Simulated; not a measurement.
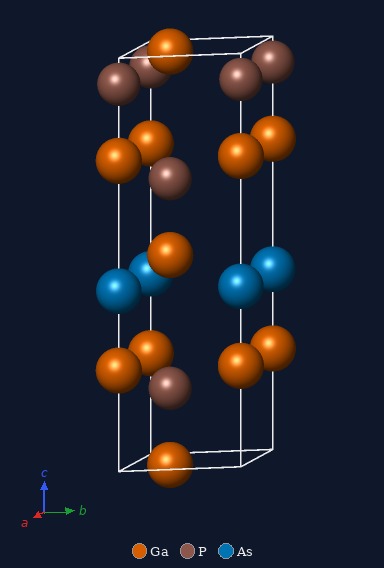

View slightly off an axis, drawn as a spheres-only model. The simulation cell is outlined; an atom on or near a face, edge or corner is repeated at each equivalent position.

Here is the input:
```yaml
crystal:
  lattice:
    - [3.9216528791, -2.89e-08, 0.0]
    - [-1.9608264145, 3.3962510325, 0.0]
    - [0.0, 0.0, 12.9372641]
  atoms:
    - { symbol: Ga, position: [0.6666666667, 0.3333333333, 0.505886] }
    - { symbol: Ga, position: [0.6666666667, 0.3333333333, 0.998257] }
    - { symbol: Ga, position: [0.0, 0.0, 0.24436] }
    - { symbol: Ga, position: [0.0, 0.0, 0.751809] }
    - { symbol: P, position: [0.6666666667, 0.3333333333, 0.18356] }
    - { symbol: P, position: [0.6666666667, 0.3333333333, 0.690619] }
    - { symbol: P, position: [0.0, 0.0, 0.937025] }
    - { symbol: As, position: [0.0, 0.0, 0.436483] }
basis:
  ecutwfc: 420
kpoints:
  mp_grid: { grid: [12, 12, 2] }
  band_path:
    path:
      - [[0.0, 0.0, 0.0], [0.5, 0.0, 0.0], [0.33333333, 0.33333333, 0.0], [0.0, 0.0, 0.0], [0.0, 0.0, 0.5], [0.5, 0.0, 0.5], [0.33333333, 0.33333333, 0.5], [0.0, 0.0, 0.5]]
      - [[0.5, 0.0, 0.5], [0.5, 0.0, 0.0]]
      - [[0.33333333, 0.33333333, 0.5], [0.33333333, 0.33333333, 0.0]]
    npoints: 14
hamiltonian:
  xc: pbe
scf:
  occupations: { method: gaussian, width: 0.02 }
  n_extra_bands: 20
output:
  forces: true
  stress: true
  eigenvalues: true
  populations: true
  dos: { projected: true, de: 0.02, nscf_kmesh: { grid: [18, 18, 3] } }
  bader: true
  write_density: true
  write_potential: true
  elf: true
  volumetric_format: npy
```
Run as:
```sh
dft run input.yaml --threads 4 --pin off --max-ram 8192MiB --backend cpu --events-out ev --progress --plain --runs-dir out
```

The calculation: DFT PBE, scalar-relativistic, plane waves, PAW, with plane waves up to 420 eV, k-mesh 12×12×2, Gaussian smearing of 0.02 eV, no spin polarisation.

What does a Bader analysis give?

Answer. Ga +0.72 to +0.84 e; As -0.70 e; P -0.84 e.

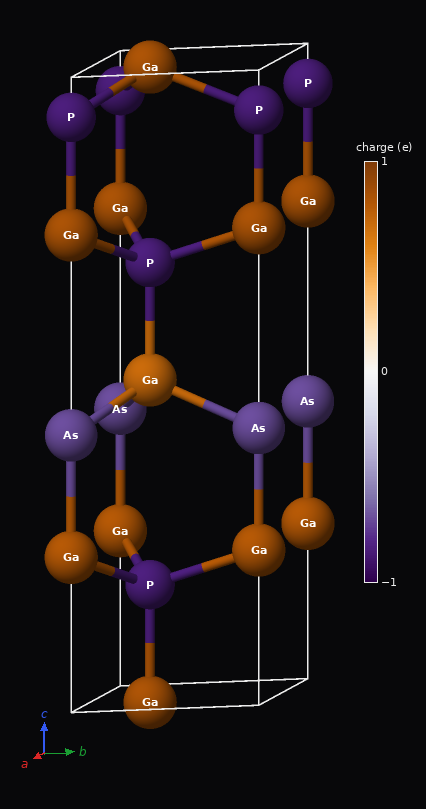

The atoms coloured by those charges.

The structure comes from a structure type filled with these elements by a generator (whether the compound takes this form wasn't checked). Earlier steps of the study, as a rule a relaxation of our own, may have changed the cell and positions, so they can lie some per cent off the listed ones. It was the input of a calculation with the program.

Cost: the PBE single point behind this (8 atoms in its input) needed 95 s (wall time) on 4 threads of Intel Xeon Platinum 8259CL (Skylake/Cascade Lake), with a peak memory of 1.2 GiB. The host was shared, so the time is rough. The program was a development build.
